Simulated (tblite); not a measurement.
**CH4B2O6: geometry relaxation**

CH4B2O6, computed with GFN2-xTB geometry optimisation, gas phase (tblite 0.8.0).

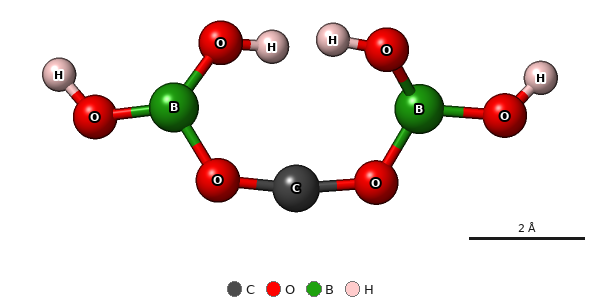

*The input geometry (ball-and-stick view, seen on its broad side).*

Bond lengths as drawn: B–O 1.49 to 1.51 Å, C–O 1.38 to 1.40 Å and H–O 0.95 to 0.99 Å.

### Input file
```
{"job": {"kind": "relax", "xc": "GFN2-xTB", "basis": "xTB"}, "charge": 0, "multiplicity": 1}
C      0.328070    -1.458949    -1.203419
O     -0.414958    -0.360801    -1.661587
B     -0.606255     0.913263    -0.896856
O     -1.400898     1.980157    -1.584719
O      0.549731     1.394485    -0.085508
O      1.115622    -2.389111    -0.563381
B      1.433080    -2.419403     0.911275
O      0.619575    -1.464948     1.743728
O      1.668080    -3.779443     1.499597
H     -1.955999     2.651309    -1.159082
H      1.142959     0.816924     0.403716
H     -0.126322    -0.957348     1.435879
H      1.925180    -3.944532     2.437045
```

The first line tells a small driver script what to run in tblite; the rest is the geometry in Å.

Run as:
```bash
OMP_NUM_THREADS=1 python <driver script> task.json out
```

### Log
```
step      E/eV     max force
  0    -843.91119    5.271
  1    -845.66847    4.006
  2    -847.45482    2.495
  3    -847.89423    1.879
  4    -848.32500    1.887
  5    -848.51938    1.198
  6    -848.74110    1.328
  7    -848.94359    1.259
  8    -849.08320    0.837
  9    -849.11920    0.574
 10    -849.16475    0.648
 11    -849.23247    1.055
 12    -849.28760    0.727
 13    -849.31715    0.562
 14    -849.34011    0.397
 15    -849.35100    0.372
 16    -849.35865    0.199
 17    -849.36396    0.193
 18    -849.36980    0.225
 19    -849.38072    0.366
 20    -849.39805    0.497
 21    -849.41982    0.498
 22    -849.44056    0.308
 23    -849.45279    0.240
 24    -849.46057    0.217
 25    -849.47030    0.258
 26    -849.47769    0.332
 27    -849.48564    0.363
 28    -849.49461    0.307
 29    -849.50613    0.265
 30    -849.51250    0.237
 31    -849.51767    0.215
 32    -849.52116    0.209
 33    -849.52370    0.122
 34    -849.52605    0.125
 35    -849.52882    0.134
 36    -849.53189    0.182
 37    -849.53488    0.168
 38    -849.53784    0.148
 39    -849.54103    0.158
 40    -849.54455    0.143
 41    -849.54820    0.172
 42    -849.55157    0.169
 43    -849.55504    0.155
 44    -849.55965    0.190
 45    -849.56706    0.221
 46    -849.57631    0.279
 47    -849.58703    0.320
 48    -849.59781    0.341
 49    -849.61034    0.425
 50    -849.62207    0.237
 51    -849.62964    0.304
 52    -849.63504    0.257
 53    -849.64646    0.282
 54    -849.66596    0.371
 55    -849.68517    0.356
 56    -849.68720    0.500
 57    -849.69052    0.367
 58    -849.69710    0.199
 59    -849.69899    0.120
 60    -849.70046    0.113
 61    -849.70263    0.108
 62    -849.70500    0.103
 63    -849.70686    0.115
 64    -849.70819    0.103
 65    -849.70948    0.085
 66    -849.71046    0.081
 67    -849.71113    0.049
 68    -849.71146    0.039
 69    -849.71163    0.039
 70    -849.71174    0.035
 71    -849.71189    0.036
 72    -849.71203    0.030
 73    -849.71212    0.021
 74    -849.71218    0.021
 75    -849.71222    0.019
 76    -849.71228    0.021
 77    -849.71239    0.030
 78    -849.71258    0.045
 79    -849.71294    0.069
 80    -849.71353    0.085
 81    -849.71438    0.094
 82    -849.71529    0.111
 83    -849.71611    0.063
 84    -849.71674    0.113
 85    -849.71763    0.078
 86    -849.71908    0.075
 87    -849.72045    0.100
 88    -849.72147    0.107
 89    -849.72262    0.144
 90    -849.72400    0.098
 91    -849.72605    0.097
 92    -849.72795    0.111
 93    -849.72984    0.140
 94    -849.73177    0.160
 95    -849.73531    0.309
 96    -849.73802    0.422
 97    -849.74773    0.361
 98    -849.76364    0.594
 99    -849.77984    0.676
100    -849.78573    1.213
101    -849.82915    0.590
102    -849.84530    0.577
103    -849.86552    0.364
104    -849.88297    0.643
105    -849.88034    0.843
106    -849.90543    0.330
107    -849.91054    0.395
108    -849.91813    0.249
109    -849.92309    0.271
110    -849.92425    0.230
111    -849.92654    0.168
112    -849.92746    0.155
113    -849.92873    0.097
114    -849.93009    0.088
115    -849.93099    0.075
116    -849.93243    0.090
117    -849.93348    0.097
118    -849.93451    0.076
119    -849.93536    0.065
120    -849.93599    0.064
121    -849.93633    0.052
122    -849.93672    0.055
123    -849.93744    0.078
124    -849.93836    0.082
125    -849.93957    0.092
126    -849.94126    0.115
127    -849.94398    0.166
128    -849.94851    0.256
129    -849.95554    0.363
130    -849.96229    0.372
131    -849.95138    1.039
132    -849.97321    0.251
133    -849.97468    0.386
134    -849.98140    0.174
135    -849.98738    0.349
136    -849.99368    0.235
137    -850.00131    0.196
138    -850.00506    0.347
139    -850.00819    0.240
140    -850.01033    0.127
141    -850.01226    0.137
142    -850.01430    0.115
143    -850.01607    0.124
144    -850.01834    0.151
145    -850.02150    0.207
146    -850.02454    0.184
147    -850.02796    0.175
148    -850.03129    0.221
149    -850.03473    0.239
150    -850.03867    0.203
151    -850.04272    0.173
152    -850.04570    0.134
153    -850.04767    0.117
154    -850.04947    0.096
155    -850.05069    0.087
156    -850.05156    0.100
157    -850.05287    0.117
158    -850.05442    0.156
159    -850.05600    0.124
160    -850.05740    0.076
161    -850.05835    0.115
162    -850.05922    0.122
163    -850.06001    0.102
164    -850.06081    0.079
165    -850.06121    0.061
166    -850.06176    0.060
167    -850.06223    0.059
168    -850.06275    0.075
169    -850.06330    0.056
170    -850.06383    0.045
171    -850.06416    0.031
172    -850.06435    0.038
173    -850.06450    0.034
174    -850.06469    0.025
175    -850.06486    0.028
176    -850.06497    0.022
177    -850.06503    0.017
178    -850.06508    0.015
179    -850.06511    0.015
180    -850.06514    0.016
181    -850.06516    0.013
182    -850.06517    0.012
183    -850.06519    0.009
184    -850.06521    0.010
185    -850.06522    0.008
186    -850.06522    0.005
```

### Trajectory as extended XYZ (Å, eV, eV/Å), 8 of the 28 frames kept, from step=0 to step=186
```
13
Properties=species:S:1:pos:R:3:forces:R:3 step=0 energy=-843.91119
C     0.3281   -1.4589   -1.2034   -0.4410  -2.1270  -3.6990
O    -0.4150   -0.3608   -1.6616    1.7400  -0.9930   4.8750
B    -0.6063    0.9133   -0.8969    2.2710   3.0790  -1.4850
O    -1.4009    1.9802   -1.5847    1.1230  -2.8230   1.7600
O     0.5497    1.3945   -0.0855   -3.0680  -0.8040  -1.0710
O     1.1156   -2.3891   -0.5634   -1.1900   4.0570   1.3500
B     1.4331   -2.4194    0.9113   -3.2470  -1.4580   1.7950
O     0.6196   -1.4649    1.7437    2.1790  -1.8800  -0.6900
O     1.6681   -3.7794    1.4996    0.3970   3.0770  -0.8270
H    -1.9560    2.6513   -1.1591    0.8520  -0.5520   0.0950
H     1.1430    0.8169    0.4037   -0.3110  -0.2120  -0.3860
H    -0.1263   -0.9573    1.4359    0.2750  -0.1220  -0.5400
H     1.9252   -3.9445    2.4370   -0.5810   0.7570  -1.1770
13
Properties=species:S:1:pos:R:3:forces:R:3 step=28 energy=-849.49461
C     0.5908   -1.4558   -1.4679   -0.0980   0.0260  -0.0010
O    -0.2522   -0.5597   -0.9330    0.0160  -0.0400  -0.0770
B    -0.4153    0.7800   -0.7872    0.0920  -0.1850   0.2270
O    -1.5277    1.4042   -1.2176    0.1490  -0.2130  -0.0170
O     0.5071    1.4491   -0.0280    0.0260   0.2330  -0.1150
O     0.9538   -2.3836   -0.6301   -0.0740   0.1070  -0.0230
B     0.9437   -2.4156    0.7685    0.1030  -0.1250   0.0540
O     0.4517   -1.4743    1.6131    0.0010  -0.1250  -0.1190
O     1.6261   -3.4536    1.2807    0.0660   0.0530   0.0810
H    -1.5232    2.3373   -1.0213   -0.0990   0.1770   0.0490
H     1.2841    0.9608    0.2457   -0.0400   0.0440  -0.0300
H    -0.1073   -0.8051    1.2243   -0.0890   0.1620  -0.0630
H     1.7462   -3.4019    2.2296   -0.0520  -0.1160   0.0330
13
Properties=species:S:1:pos:R:3:forces:R:3 step=56 energy=-849.68720
C     0.6676   -1.4189   -1.3719   -0.0080  -0.0010   0.0270
O     0.4034   -0.3137   -0.6684    0.0660  -0.0500   0.0170
B    -0.1343    0.9277   -0.7162    0.1090  -0.1290  -0.0420
O    -1.4720    1.0404   -0.7676   -0.4310  -0.0480   0.0840
O     0.6366    2.0235   -0.5611   -0.2310   0.4430   0.0210
O     0.9601   -2.4186   -0.5977   -0.0190  -0.1600   0.0850
B     0.8365   -2.5619    0.7962    0.0880   0.0630   0.0350
O     0.0191   -1.8385    1.5971   -0.0610   0.1340  -0.1630
O     1.5824   -3.5353    1.3412    0.0870  -0.0880  -0.1860
H    -1.8156    1.9267   -0.6619    0.0450   0.0400  -0.0670
H     1.5760    1.9054   -0.5645    0.4240  -0.1030   0.0090
H    -0.4428   -1.1135    1.1697   -0.0420  -0.0600   0.0340
H     1.4609   -3.6418    2.2819   -0.0280  -0.0400   0.1460
13
Properties=species:S:1:pos:R:3:forces:R:3 step=84 energy=-849.71674
C     0.7109   -1.4168   -1.3717    0.0210   0.0220   0.0270
O     0.5777   -0.2739   -0.6833   -0.0330   0.0250  -0.0220
B    -0.0468    0.9258   -0.6474    0.0260  -0.0020  -0.0240
O    -1.3989    0.9494   -0.5086    0.0630  -0.0720  -0.0100
O     0.6540    2.0904   -0.6286    0.0640  -0.0120  -0.0740
O     0.9781   -2.4218   -0.5971   -0.0210   0.0300   0.0170
B     0.8094   -2.5412    0.7935   -0.0130   0.0010   0.0010
O    -0.1591   -1.8970    1.4847    0.0280  -0.0280   0.0050
O     1.6044   -3.4359    1.4025   -0.0150  -0.0110  -0.0730
H    -1.7677    1.8316   -0.4913   -0.0040   0.0200   0.0420
H     1.5944    2.0223   -0.7992   -0.0900  -0.0180   0.0660
H    -0.6751   -1.2497    1.0019   -0.0270   0.0080  -0.0030
H     1.3965   -3.6016    2.3214    0.0010   0.0350   0.0490
13
Properties=species:S:1:pos:R:3:forces:R:3 step=105 energy=-849.88034
C     0.7571   -1.4811   -1.7071    0.1450  -0.2110  -0.1470
O     0.7370   -0.1776   -1.5207    0.2330   0.0020  -0.4150
B     0.2437    0.6949   -0.6216   -0.0190   0.5070   0.2710
O    -0.9342    0.4470    0.0003   -0.2520  -0.0520   0.1310
O     0.8178    1.9151   -0.4527   -0.1900  -0.0400   0.2280
O     0.7990   -2.1856   -0.6289   -0.1200  -0.3340   0.1160
B     0.5430   -2.2427    0.7249    0.8220  -0.1250  -0.1400
O    -0.6730   -2.0949    1.2486   -0.5250   0.1010   0.3830
O     1.5679   -2.6612    1.5043    0.0110  -0.0650   0.3840
H    -1.2656    1.2039    0.4841   -0.0250  -0.0200   0.0440
H     1.6545    2.0718   -0.8766    0.1780  -0.0180  -0.1840
H    -1.3115   -1.6546    0.6954   -0.2800   0.1260  -0.1550
H     1.3423   -2.8535    2.4265    0.0240   0.1270  -0.5170
13
Properties=species:S:1:pos:R:3:forces:R:3 step=133 energy=-849.97468
C     0.7224   -1.4928   -1.7973    0.0240  -0.0560   0.2150
O     0.8831   -0.2004   -1.5475   -0.1200  -0.1120   0.0880
B     0.3773    0.6036   -0.5451   -0.0250  -0.0220  -0.0840
O    -0.8355    0.3214   -0.0071    0.0190   0.0400   0.0440
O     1.0145    1.7521   -0.2193   -0.1290   0.0060   0.0410
O     0.4557   -2.2364   -0.7641    0.0360   0.2160  -0.0410
B     0.3961   -2.0965    0.6208   -0.0320  -0.1320   0.1400
O    -0.7849   -2.1437    1.2926    0.3370  -0.0840  -0.0140
O     1.5583   -2.1190    1.3221   -0.2540   0.1000  -0.2730
H    -1.1781    0.9809    0.5985    0.0780  -0.0170  -0.0400
H     1.8141    1.9268   -0.7090    0.1510   0.0050  -0.0220
H    -1.5788   -2.1118    0.7656   -0.0860   0.0330  -0.1160
H     1.4337   -2.2026    2.2665    0.0000   0.0240   0.0620
13
Properties=species:S:1:pos:R:3:forces:R:3 step=161 energy=-850.05835
C     0.6847   -1.5062   -1.8482   -0.0220   0.0000  -0.0350
O     0.8165   -0.2291   -1.5864    0.0270  -0.0460   0.0110
B     0.4353    0.5356   -0.4910    0.0150   0.0200  -0.0090
O    -0.8246    0.4201   -0.0105   -0.0480   0.0280   0.0230
O     1.2670    1.4790    0.0010   -0.0130   0.0270   0.0130
O     0.3072   -2.2556   -0.8407   -0.0100   0.0280  -0.0690
B     0.2513   -1.9936    0.5188   -0.0150  -0.0060   0.0850
O    -0.8002   -2.4063    1.2610   -0.0290  -0.0640  -0.0150
O     1.3294   -1.4331    1.1220   -0.0780  -0.0330   0.0050
H    -1.0568    1.0574    0.6668    0.0390  -0.0380  -0.0240
H     2.1462    1.4894   -0.3742    0.0240   0.0120  -0.0170
H    -1.5363   -2.7913    0.7826    0.1010   0.0520   0.0140
H     1.2582   -1.3846    2.0755    0.0110   0.0220   0.0180
13
Properties=species:S:1:pos:R:3:forces:R:3 step=186 energy=-850.06522
C     0.6752   -1.4947   -1.8387   -0.0010   0.0000   0.0010
O     0.8447   -0.2232   -1.5706    0.0020  -0.0030   0.0000
B     0.4656    0.5603   -0.4894   -0.0030   0.0040   0.0000
O    -0.7834    0.4368    0.0207   -0.0010  -0.0040   0.0010
O     1.2843    1.5398   -0.0463    0.0000   0.0020   0.0020
O     0.2773   -2.2410   -0.8370    0.0010   0.0000  -0.0010
B     0.2199   -2.0122    0.5307   -0.0030   0.0010  -0.0030
O    -0.8033   -2.5160    1.2556   -0.0010   0.0000   0.0000
O     1.2620   -1.4105    1.1530    0.0020   0.0010  -0.0030
H    -0.9980    1.0824    0.6946    0.0010   0.0000   0.0000
H     2.1498    1.5697   -0.4527    0.0000  -0.0020  -0.0010
H    -1.5028   -2.9280    0.7496    0.0010   0.0000   0.0010
H     1.1864   -1.3817    2.1071   -0.0010  -0.0010   0.0020
```

### Summary

| quantity | value |
| --- | --- |
| outcome | converged |
| total energy | −850.0652 eV |
| hardware | 1 CPU thread, shared host |
| wall time | 1.7 s |
| peak memory | 0.18 GiB |

Hardware used: one thread of AMD EPYC 9R45. The machine was shared with other jobs.
